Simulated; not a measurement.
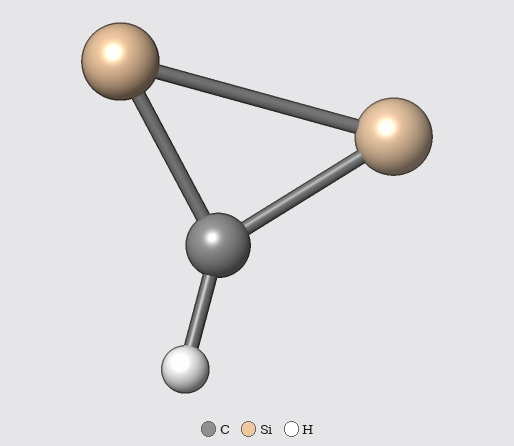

Ball-and-stick drawing of a structure. Every bond is drawn as one stick, whatever its order.

Charge 0, doublet. The computed structure is the end point of a PBE-D4/def2-SVP optimisation. No frequency run is at hand to confirm it as a minimum.

### Give the formula.

CHSi2, 4 atoms: 1 carbon, 1 hydrogen and 2 silicon.

### How many sets of symmetry-equivalent atoms are there?

3: 1 C, 2 Si, 1 H.

### What is the point group of this geometry?

C2v.

### How many bonds of each kind are drawn?

2 C–Si, 1 Si–Si, 1 C–H. Sticks follow a distance rule.

Timing: the run behind this (4 atoms in its input) took 13 s on 2 threads of Arm Neoverse V2. The host was shared with other jobs. The program was a development build.
